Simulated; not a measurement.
**C6H8AsCu: density, localisation and related maps**

The calculation's input:

```
crystal:
  periodic: [false, false, false]
  atoms:
    - {symbol: Cu, position_ang: [-0.019746, -0.063131, 1.734737]}
    - {symbol: As, position_ang: [-0.028235, -0.060919, 4.025075]}
    - {symbol: H, position_ang: [-1.040852, -0.866195, 4.809982]}
    - {symbol: H, position_ang: [-0.227560, 1.238747, 4.774121]}
    - {symbol: H, position_ang: [1.189758, -0.516564, 4.798530]}
    - {symbol: C, position_ang: [-0.002361, -0.022470, -0.157173]}
    - {symbol: C, position_ang: [-1.192687, -0.090820, -0.915690]}
    - {symbol: C, position_ang: [-1.187565, -0.051483, -2.315147]}
    - {symbol: C, position_ang: [0.021255, 0.057801, -3.009564]}
    - {symbol: C, position_ang: [1.218414, 0.126174, -2.290171]}
    - {symbol: C, position_ang: [1.200414, 0.086033, -0.890850]}
    - {symbol: H, position_ang: [-2.161465, -0.175648, -0.407775]}
    - {symbol: H, position_ang: [-2.132664, -0.105719, -2.866984]}
    - {symbol: H, position_ang: [0.030343, 0.089135, -4.103899]}
    - {symbol: H, position_ang: [2.172449, 0.211997, -2.822272]}
    - {symbol: H, position_ang: [2.160491, 0.143064, -0.362930]}
basis:
  gaussian: {orbitals: def2-TZVP, initial_orbitals: start.molden}
hamiltonian: {xc: pbe0, dispersion: d4}
scf: {omitted_lower_state_checks: [starts]}
output: {forces: true, orbitals: {seedname: orbitals}}
```

Run with:

```sh
dft run in.yaml --threads 2 --pin off --events-out ev --progress --plain --max-ram 32768MiB --backend cuda --devices 0, --max-vram 18GiB
```

Geometry: r2SCAN-D4/def2-SVP; not at a stationary point (largest force 0.7 eV/Å).

Computed with RKS PBE0-D4/def2-TZVP.

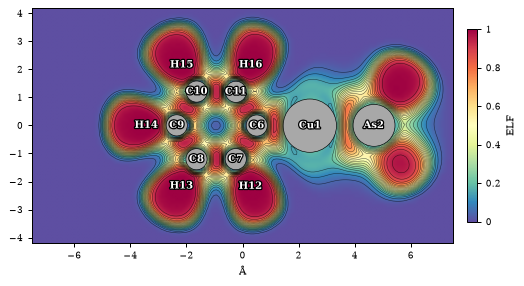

Figure 1. Electron localisation function on the plane of atoms C6, C7 and C8. Grey discs cover the atomic cores.

Question: Read the bonding off the picture.

Answer:
- The plane passes through Cu, As, C and H nuclei.
- C–C (1.40 Å): the ELF peaks at about 0.95 between the atoms; a covalent bond.
- C–Cu (1.89 Å): the ELF peaks at about 0.90 in the valence shell of C, 0.6 Å from its nucleus, and is about 0.40 at the midpoint.
- Cu–As (2.29 Å): the ELF peaks at about 0.75 between the atoms.
- C–H (1.09 Å): the ELF climbs to about 1 towards the hydrogen, as it does in any bond to H (a covalent bond by its length).

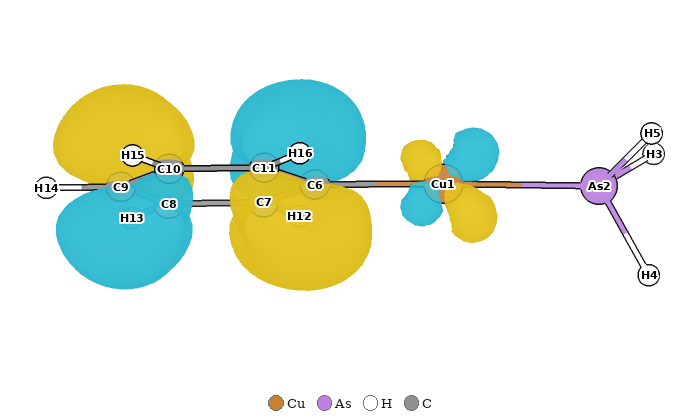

Figure 2. The HOMO−1 at ±0.1 Å⁻³ᐟ² (yellow and cyan are the two phases), seen from one side.

Question: Where does this orbital lie, and at what energy?

Answer: By Hirshfeld shares it lies mainly on C6 (about 25 %), C9 (about 20 %), Cu1 (about 10 %), C7 (about 10 %), C11 (about 10 %) and C10 (about 10 %). Its energy is −6.14 eV.

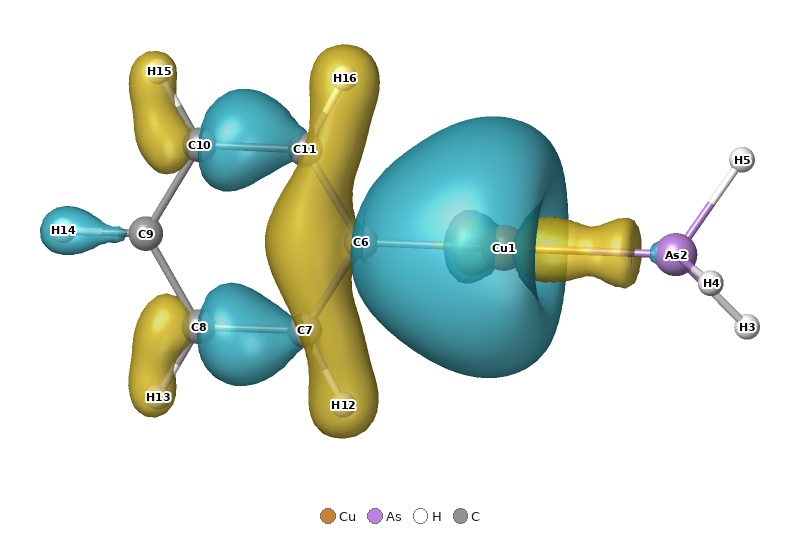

Figure 3. The HOMO at ±0.08 Å⁻³ᐟ² (yellow and cyan are the two phases), seen at a tilt.

Question: What is the character of this orbital?

Answer: By Hirshfeld shares it lies mainly on Cu1 (about 45 %) and C6 (about 30 %). Its energy is −6.07 eV.

Run time: the PBE0-D4/def2-TZVP single point behind this (16 atoms in its input) needed 14 s of wall time on one NVIDIA H100 GPU, with 2 threads of AMD EPYC 7R13. The host and GPU were shared, and the program was a development build.
